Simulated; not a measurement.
Single-point calculation of Se

Se (2 atoms in the cell), computed with DFT, PBE, all-electron LAPW, Dirac equation with spin-orbit coupling.

It belongs to a series of runs on one base structure; here: spin-orbit coupling on. Figures and captions count atoms from 1; the log counts them from 0 in places.

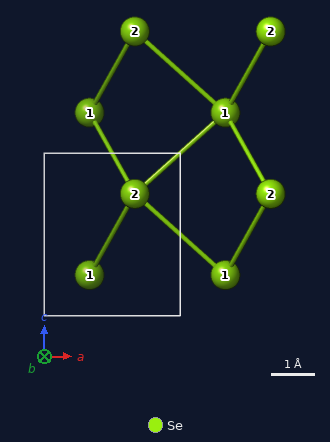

*The input geometry (ball-and-stick view of the cell of the calculation, repeated 2 × 1 × 2, along the b axis; atoms are numbered from 1 in the order of the input). An atom can appear more than once, as a periodic image.*

Near neighbours in the periodic cell (some may lie outside the picture): Se has 6 Se at 2.86 Å.

## Input
```yaml
crystal:
  lattice:
    - [3.682683998, 0.0, 0.0]
    - [-1.841341999, 3.1892978964, 0.0]
    - [0.0, 0.0, 3.8128080484]
  atoms:
    - { symbol: Se, position: [0.3333333333, 0.6666666667, 0.25] }
    - { symbol: Se, position: [0.6666666667, 0.3333333333, 0.75] }
kpoints:
  mp_grid: { grid: [19, 19, 10] }
  band_path:
    path:
      - [0.0, 0.0, 0.0]
      - [0.5, 0.0, 0.0]
      - [0.3333333333, 0.3333333333, 0.0]
      - [0.0, 0.0, 0.0]
      - [0.0, 0.0, 0.5]
      - [0.5, 0.0, 0.5]
      - [0.3333333333, 0.3333333333, 0.5]
      - [0.0, 0.0, 0.5]
      - [0.5, 0.0, 0.5]
    npoints: 5
scf:
  occupations: { method: fermi_dirac, width: 0.03 }
hamiltonian:
  xc: pbe
  pseudopotentials: { kind: all_electron, lapw: { basis_error: 0.0005 } }
output:
  forces: true
  stress: true
  eigenvalues: true
magnetization:
  noncollinear: true
  spin_orbit: true
```

Launch command:
```bash
dft run input.yaml --threads 1 --pin off --max-ram 2048MiB --backend cpu --events-out ev --progress --plain --runs-dir out
```

## What the program printed
```
LAPW: plane waves up to 7.438 Å⁻¹, error target 5.0e-4 eV per atom; Dirac's equation on spinors; Se in spheres of 1.428 Å, 24 of its electrons in bands (how accurate: hamiltonian.pseudopotentials.lapw.basis_error, Limitations)
Engine: dft, aarch64-unknown-linux-gnu
Pseudopotentials: kind: all_electron
Pseudopotential: Se, LAPW, valence charge 24, lapw/all_electron/dirac/gaussian/Se, Dirac's equation, gaussian nucleus
Functional definition: PBE
  parameter kappa = 0.804
  parameter beta = 0.06672455060314922
  exchange = pbe_x(kappa = kappa, mu = beta*pi^2/3)
  correlation = pbe_c(beta = beta)
non-collinear run that drives no moment, with spin-orbit: no starting moment large enough to seed its density (crystal.atoms[].spin), no starting occupations that ask for one, no magnetisation constraint and no magnetic field, so the semilocal B_xc is pinned to zero
Crystal: 2 atoms, lattice volume = 44.782 Å³
Basis set: ecut = 210.78924624849964 eV, 327 PW (Γ), exchange–correlation at level 2
Bands: 58, of which v1, the nominal top of the filled ones, is band 48 counted from 1 (47 counted from 0)
Symmetry: 24 space group operations + 24 with time reversal
Magnetic group: BNS 194.264 (UNI 1494), of the structure as read, at distance tolerance 3.6e-5 Å
k-points: 240 of 3610
Non-local potential: Se, projectors of the file, none
Initial density: superposition of atomic densities (chi_scale 0.1, normalization cell)
Initial wavefunctions: plane waves of lowest kinetic energy (no species holds an atomic orbital)
Functional: x = pbe(κ = 0.804, μ = 0.2195149727645171), c = pbe(β = 0.06672455060314922)
iter 1 solved again at ethr=3.87e-5 eV; its pass at ethr=1.00e-1 eV (dr2=1.86e-2 eV) is discarded
SCF iter   1: F=—  HF=-132258.693365 eV  |F-HF|=—  |Δ(HF+E_count)|=         —  Δρ=8.44e-3  dr2=1.88e-2  dr2_m=0.00e0 (ungated)  ethr=3.87e-5  |M|=0.00e0 ∫|m|=0.00e0 μB  β_m=0.30  ⟨swp⟩=3.2  Hψ=91346  notcnv=0
preconditioner: auto → Kerker (q_TF=auto, 2.760 Å⁻¹)  [metal: Δε(μ)=0.036 eV  Ē_g=12.033 eV  σ=0.030 eV  W_gap=0.28  n_scr=20 (ndim 8)  ℏωp=19.2 eV  f_vac=0.063  D(μ)=0.77/eV (n_scr^D=2)]
spin=Noncollinear: Kerker preconditioning applied to the charge; magnetization (m_x, m_y, m_z) channels mix plain (no charge-response kernel on spin).
SCF iter   2: F=—  HF=-132258.693094 eV  |F-HF|=—  |Δ(HF+E_count)|=   2.71e-4  Δρ=6.73e-3  dr2=1.32e-2  dr2_m=0.00e0 (ungated)  ethr=3.87e-5  |M|=0.00e0 ∫|m|=0.00e0 μB  β_m=0.63  ⟨swp⟩=2.0  Hψ=40882  notcnv=0
SCF iter   3: F=—  HF=-132258.696196 eV  |F-HF|=—  |Δ(HF+E_count)|=   3.10e-3  Δρ=2.16e-3  dr2=2.31e-3  dr2_m=0.00e0 (ungated)  ethr=2.74e-5  |M|=0.00e0 ∫|m|=0.00e0 μB  β_m=0.69  ⟨swp⟩=2.0  Hψ=42276  notcnv=0  defer=2
SCF iter   4: F=—  HF=-132258.696765 eV  |F-HF|=—  |Δ(HF+E_count)|=         —  Δρ=9.34e-4  dr2=6.54e-4  dr2_m=0.00e0 (ungated)  ethr=4.81e-6  |M|=0.00e0 ∫|m|=0.00e0 μB  β_m=0.76  ⟨swp⟩=2.0  Hψ=40924  notcnv=0
the basis was enlarged: its passes take 1.4 MiB over the memory plan, 1 of 1 planned eigensolver slots
SCF iter   5: F=—  HF=-132258.696817 eV  |F-HF|=—  |Δ(HF+E_count)|=   5.19e-5  Δρ=3.47e-4  dr2=9.27e-5  dr2_m=0.00e0 (ungated)  ethr=1.36e-6  |M|=0.00e0 ∫|m|=0.00e0 μB  β_m=0.88  ⟨swp⟩=2.3  Hψ=41101  notcnv=0
SCF iter   6: F=—  HF=-132258.696868 eV  |F-HF|=—  |Δ(HF+E_count)|=   5.11e-5  Δρ=1.57e-4  dr2=1.54e-5  dr2_m=0.00e0 (ungated)  ethr=1.93e-7  |M|=0.00e0 ∫|m|=0.00e0 μB  β_m=0.94  ⟨swp⟩=2.8  Hψ=41754  notcnv=0
iter 7 solved again at ethr=1.19e-9 eV; its pass at ethr=3.22e-8 eV (dr2=5.73e-7 eV) is discarded
SCF iter   7: F=—  HF=-132258.696882 eV  |F-HF|=—  |Δ(HF+E_count)|=   1.41e-5  Δρ=3.41e-5  dr2=5.73e-7  dr2_m=0.00e0 (ungated)  ethr=1.19e-9  |M|=0.00e0 ∫|m|=0.00e0 μB  β_m=0.97  ⟨swp⟩=2.0  Hψ=72106  notcnv=0
SCF iter   8: F=-132258.696883 eV  HF=-132258.696883 eV  |F-HF|=4.24e-8  |Δ(HF+E_count)|=   5.62e-7  Δρ=9.48e-6  dr2=3.32e-8  dr2_m=0.00e0 (ungated)  ethr=1.19e-9  |M|=0.00e0 ∫|m|=0.00e0 μB  ⟨swp⟩=3.0  Hψ=43774  notcnv=0
SCF 1 converged in 8 iterations: F = -132258.696883 eV  dr2 = 3.32e-8
NSCF: frozen V_eff on 41 k-points
SCF converged after 8 iterations
Magnetization: |M| = 0.0000 μB,  M = (+0.0000, +0.0000, +0.0000) μB
Absolute magnetization: 0.0000 μB (∫|m|)
  site 0: m = (+0.0000, +0.0000, +0.0000) μB, |m| = 0.0000 μB  (R = 1.43 Å)
  site 1: m = (+0.0000, +0.0000, +0.0000) μB, |m| = 0.0000 μB  (R = 1.43 Å)
Free energy (F): -132258.696883 eV
Harris-Foulkes:  -132258.696883 eV  (|F-HF|=4.24e-8)
Internal energy: -132258.694484 eV  (E = F + TS)
E sigma→0 (E₀):  -132258.695683 eV
Entropy (-TS):   -0.002399 eV (-1.200 meV/atom)
Fermi energy:    10.450885 eV
--- Per-component energies (eV) ---
  E_band       = -3160.299618
  E_kinetic    = 135425.225278
  E_xc         = -4789.997317
  E_electrostatic = -262893.922445  (all electrons and nuclei)
  E_smearing   = -0.002399  (= −TS)
  E_closure    = 0.000000  (closes the sum)
  E_atoms      = -132252.407559  (free atoms, spherical and without spin; not in F)
  Σ components = -132258.696883   (vs F -132258.696883, Δ=0.00e0)
  Basis errors (estimates in eV, not in F): energy 2.0e-4 per atom: plane waves 1.9e-4 (9.8e-5 summed), levels above the bands 1.1e-120, relativity 5.2e-8, radial functions 1.3e-5, core shells 1.7e-10; eigenvalues (radial functions only) 9.1e-6; not estimated: angular momenta, meshes, grids; target (lapw.basis_error) 5.0e-4; muffin-tin radii Se 1.428 Å
--- Forces (eV/Å), atoms counted from 1 ---
  atom   1  Se    -0.00000000    -0.00000000     0.00000000
  atom   2  Se     0.00000000     0.00000000     0.00000000
  max |Σ_I F_I| component: 4.63e-18 eV/Å
--- Stress (GPa, compression-positive) ---
        0.116740      -0.000000       0.000000
       -0.000000       0.116740       0.000000
        0.000000       0.000000       0.197096
  P = ⅓ Tr σ = 0.1435 GPa (1.435 kbar)
--- Band table (eV; the first three rows and the last of 240) ---
  k-point 0: bands = ["-198.3226", "-198.3226", "-198.3225", "-198.3225", "-141.7897", "-141.7897", "-141.7895", "-141.7895", "-135.9377", "-135.9377", "-135.9375", "-135.9375", "-135.8975", "-135.8975", "-135.8973", "-135.8973", "-38.5628", "-38.5628", "-38.5551", "-38.5551", "-38.5201", "-38.5201", "-38.5148", "-38.5148", "-37.6693", "-37.6693", "-37.6669", "-37.6669", "-37.6570", "-37.6570", "-37.6399", "-37.6399", "-37.6149", "-37.6149", "-37.6134", "-37.6134", "-5.4907", "-5.4907", "0.2543", "0.2543", "5.7525", "5.7525", "7.9540", "7.9540", "8.2212", "8.2212", "11.0337", "11.0337", "11.3742", "11.3742", "13.7720", "13.7720", "14.6530", "14.6530", "17.5792", "17.5792", "20.4450", "20.4450"]
  k-point 1: bands = ["-198.3226", "-198.3226", "-198.3225", "-198.3225", "-141.7897", "-141.7897", "-141.7895", "-141.7895", "-135.9377", "-135.9377", "-135.9375", "-135.9375", "-135.8975", "-135.8975", "-135.8973", "-135.8973", "-38.5625", "-38.5625", "-38.5552", "-38.5552", "-38.5200", "-38.5200", "-38.5149", "-38.5149", "-37.6693", "-37.6693", "-37.6671", "-37.6671", "-37.6566", "-37.6566", "-37.6403", "-37.6403", "-37.6147", "-37.6147", "-37.6134", "-37.6134", "-5.4039", "-5.4039", "-0.0359", "-0.0359", "6.0008", "6.0008", "8.0311", "8.0311", "8.2988", "8.2988", "10.9845", "10.9845", "11.3303", "11.3303", "13.4140", "13.4140", "14.9652", "14.9652", "17.7515", "17.7515", "19.6799", "19.6799"]
  k-point 2: bands = ["-198.3226", "-198.3226", "-198.3225", "-198.3225", "-141.7897", "-141.7897", "-141.7896", "-141.7896", "-135.9377", "-135.9377", "-135.9375", "-135.9375", "-135.8975", "-135.8975", "-135.8974", "-135.8974", "-38.5620", "-38.5620", "-38.5557", "-38.5557", "-38.5197", "-38.5197", "-38.5153", "-38.5153", "-37.6693", "-37.6693", "-37.6673", "-37.6673", "-37.6554", "-37.6554", "-37.6416", "-37.6416", "-37.6145", "-37.6145", "-37.6133", "-37.6133", "-5.1449", "-5.1449", "-0.7533", "-0.7533", "6.6146", "6.6146", "8.2587", "8.2587", "8.5272", "8.5272", "10.8188", "10.8188", "11.1790", "11.1790", "12.5533", "12.5533", "15.8676", "15.8676", "18.1612", "18.1612", "18.7623", "18.7623"]
  k-point 239: bands = ["-198.3226", "-198.3226", "-198.3226", "-198.3226", "-141.7896", "-141.7896", "-141.7896", "-141.7896", "-135.9376", "-135.9376", "-135.9376", "-135.9376", "-135.8974", "-135.8974", "-135.8974", "-135.8974", "-38.5590", "-38.5590", "-38.5587", "-38.5587", "-38.5171", "-38.5171", "-38.5168", "-38.5168", "-37.6683", "-37.6683", "-37.6677", "-37.6677", "-37.6491", "-37.6491", "-37.6481", "-37.6481", "-37.6136", "-37.6136", "-37.6131", "-37.6131", "-2.2304", "-2.2304", "-2.2302", "-2.2302", "4.3719", "4.3719", "4.4634", "4.4634", "6.9041", "6.9041", "7.1021", "7.1021", "13.4744", "13.4744", "13.7014", "13.7014", "20.1310", "20.1310", "20.2336", "20.2336", "22.2878", "22.2878"]
```

## Key numbers

| quantity | value |
| --- | --- |
| outcome | converged |
| space group (tolerance 0.01 Å) | P6₃/mmc (194) |
| electrons in bands (core shells apart) | 48 |
| free energy | −132258.6969 eV |
| Fermi energy | 10.451 eV |
| net moment of the cell | 0.00 μB |
| integrated absolute moment | 0.00 μB |
| pressure | 0.14 GPa |
| largest force (length of the vector) | under 0.001 eV/Å |
| hardware | 1 thread of Arm Neoverse V2, 24 GiB of memory available, shared host |
| wall time | 8.2 min |
| peak memory | 1.3 GiB |
